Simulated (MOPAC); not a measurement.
# PM7-TS (COSMO ε = 5, solvent radius 1.3 angstrom, surface segments 252) run of C2H7Ga (GaMe2H)

What is the energy change on altering one bond length of C2H7Ga (GaMe2H) at PM7-TS (COSMO ε = 5, solvent radius 1.3 angstrom, surface segments 252)? 

The results are computed with MOPAC 23.2.5.

6 further runs of the same task are left out: 1 that didn't finish, 5 set aside as unsound or not needed.

## 1. The molecule

The species is C2H7Ga (10 atoms), meant as a singlet with charge 0. As SMILES, `[H][Ga]([CH3])[CH3]`. Geometry: a GFN2-xTB relaxation, a rough one for these elements and not checked as a minimum.

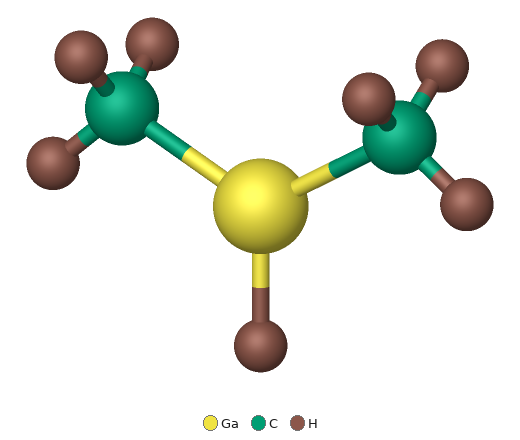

The structure, seen from a chosen angle (gallium yellow, carbon teal, hydrogen brown).

## 2. The energy at PM7-TS (COSMO ε = 5, solvent radius 1.3 angstrom, surface segments 252)

calc.mop

```
PM7-TS SHIFT=5 ITRY=300 RSOLV=1.3 SCFCRT=1D-9 EPS=5 1SCF NSPA=252 THREADS=1 AUX(PRECISION=6)
C2H7Ga charge 0

Ga    0.000000  0    0.000000  0    0.000000  0   0   0   0
C     2.033984  1    0.000000  0    0.000000  0   1   0   0
H     1.094289  1  110.743500  1    0.000000  0   2   1   0
H     1.094539  1  107.006760  1  120.642910  1   2   3   1
H     1.093092  1  107.955480  1  116.076430  1   2   3   4
C     2.034415  1  124.089880  1 -176.606320  1   1   2   5
H     1.094455  1  110.800710  1   64.531040  1   6   1   2
H     1.094569  1  106.932760  1  120.606680  1   6   7   1
H     1.093149  1  107.786800  1  115.956890  1   6   7   8
H     1.595377  1  118.015460  1    3.277540  1   1   2   5
```

The run is started by

```
$ mopac calc.mop
```

calc.out:

```text
MOPAC v23.2.5
PM7-TS CALCULATION RESULTS

 *  PM7-TS     - Calculate barrier height using PM7-TS
 *  EPS=5      - USE COSMO IMPLICIT SOLVATION MODEL
 *  RSOLV=  1.300
 *  NSPA=  252
 *  1SCF       - DO 1 SCF AND THEN STOP
 *  THREADS=1  - MULTI-THREADING NOT USED
 *  SCFCRT     - DEFAULT SCF CRITERION REPLACED BY   0.100E-08
 *  SHIFT      - A DAMPING FACTOR OF    5.00 DEFINED
 *  ITRY=      - DO A MAXIMUM OF   300 ITERATIONS FOR SCF
 *  AUX        - OUTPUT AUXILIARY INFORMATION
PM7-TS SHIFT=5 ITRY=300 RSOLV=1.3 SCFCRT=1D-9 EPS=5 1SCF NSPA=252 THREADS=1 AUX(PRECISION=6)
 C2H7Ga charge 0

  ATOM    CHEMICAL      BOND LENGTH      BOND ANGLE     TWIST ANGLE
 NUMBER    SYMBOL       (ANGSTROMS)      (DEGREES)       (DEGREES)
   (I)                     NA:I           NB:NA:I       NC:NB:NA:I       NA    NB    NC
     1      Ga          0.00000000       0.0000000       0.0000000        0     0     0
     2       C          2.03398400  *    0.0000000       0.0000000        1     0     0
     3       H          1.09428900  *  110.7435000  *    0.0000000        2     1     0
     4       H          1.09453900  *  107.0067600  *  120.6429100  *     2     3     1
     5       H          1.09309200  *  107.9554800  *  116.0764300  *     2     3     4
     6       C          2.03441500  *  124.0898800  * -176.6063200  *     1     2     5
     7       H          1.09445500  *  110.8007100  *   64.5310400  *     6     1     2
     8       H          1.09456900  *  106.9327600  *  120.6066800  *     6     7     1
     9       H          1.09314900  *  107.7868000  *  115.9568900  *     6     7     8
    10       H          1.59537700  *  118.0154600  *    3.2775400  *     1     2     5

          CARTESIAN COORDINATES

    NO.       ATOM           X           Y           Z

     1        Ga          0.0000      0.0000      0.0000
     2         C          2.0340      0.0000      0.0000
     3         H          2.4216      1.0234      0.0000
     4         H          2.4195     -0.4883     -0.9005
     5         H          2.4483     -0.5172      0.8693
     6         C         -1.1403      0.7743     -1.4964
     7         H         -0.9938      0.2151     -2.4257
     8         H         -0.8559      1.8114     -1.7001
     9         H         -2.2075      0.7559     -1.2603
    10         H         -0.7494     -0.6498      1.2496

           Empirical Formula: C2 H7 Ga  =    10 atoms

      MOLECULAR POINT GROUP   :   C2v

      RHF CALCULATION, NO. OF DOUBLY OCCUPIED LEVELS = 9

  SCF CRITERION =    0.1000E-08

 -------------------------------------------------------------------------------
 PM7-TS SHIFT=5 ITRY=300 RSOLV=1.3 SCFCRT=1D-9 EPS=5 1SCF NSPA=252 THREADS=1 AUX(PRECISION=6)
 C2H7Ga charge 0

     1SCF WAS SPECIFIED, SO BFGS WAS NOT USED
     SCF FIELD WAS ACHIEVED

                              PM7-TS CALCULATION

          FINAL HEAT OF FORMATION =        -23.05751 KCAL/MOL =     -96.47262 KJ/MOL

 *                    *
 * JOB ENDED NORMALLY *
 *                    *

 TOTAL JOB TIME:             0.02 SECONDS

 == MOPAC DONE ==
```

Run time: 0.04 s. Hardware: 1 thread of Intel Xeon 6975P-C (Granite Rapids), shared host.

## 3. The distorted shape at the same level

calc.mop

```
PM7-TS ITRY=300 NSPA=252 RSOLV=1.3 1SCF SCFCRT=1D-9 EPS=5 SHIFT=5 AUX(PRECISION=6) THREADS=1
C2H7Ga

Ga    0.000000  0    0.000000  0    0.000000  0   0   0   0
C     2.033984  1    0.000000  0    0.000000  0   1   0   0
H     1.094289  1  110.743500  1    0.000000  0   2   1   0
H     0.985000  1  107.006800  1  120.642910  1   2   3   1
H     1.093092  1  108.041640  1 -116.019160  1   2   4   3
C     2.034415  1  124.089880  1  -55.828750  1   1   2   4
H     1.094455  1  110.800710  1   64.531040  1   6   1   2
H     1.094569  1  106.932760  1  120.606680  1   6   7   1
H     1.093149  1  107.786800  1  115.956890  1   6   7   8
H     1.595377  1  118.015460  1  124.055110  1   1   2   4
```

The run is started by

```
$ mopac calc.mop
```

calc.out, cut to the lines that bear on the results:

```text
MOPAC v23.2.5
PM7-TS CALCULATION RESULTS
[...]
          CARTESIAN COORDINATES
    NO.       ATOM           X           Y           Z
     1        Ga          0.0000      0.0000      0.0000
     2         C          2.0340      0.0000      0.0000
     3         H          2.4216      1.0234      0.0000
     4         H          2.3809     -0.4395     -0.8104
     5         H          2.4483     -0.5172      0.8693
     6         C         -1.1403      0.7743     -1.4964
     7         H         -0.9938      0.2151     -2.4257
     8         H         -0.8559      1.8114     -1.7001
     9         H         -2.2075      0.7559     -1.2603
    10         H         -0.7494     -0.6498      1.2496
           Empirical Formula: C2 H7 Ga  =    10 atoms
      MOLECULAR POINT GROUP   :   C2v
[...]
     SCF FIELD WAS ACHIEVED
[...]
          FINAL HEAT OF FORMATION =        -14.18809 KCAL/MOL =     -59.36296 KJ/MOL
 *                    *
 * JOB ENDED NORMALLY *
 *                    *
 TOTAL JOB TIME:             0.02 SECONDS
 == MOPAC DONE ==
```

It took 0.04 s on 1 thread of Intel Xeon 6975P-C (Granite Rapids), shared host.

## 4. What came out

Level: PM7-TS (COSMO ε = 5, solvent radius 1.3 angstrom, surface segments 252).

| quantity | value |
| --- | --- |
| first shape: heat of formation | -23.1 kcal/mol |
| distorted shape: heat of formation | -14.2 kcal/mol |
| energy change with the C2–H4 bond shortened from 1.095 to 0.985 Å | 0.385 eV |

What this shows: With the C2–H4 bond shortened from 1.095 to 0.985 Å the energy rises by 0.38 eV (37.1 kJ/mol). The first shape isn't relaxed at this level, so the change isn't measured from a minimum.
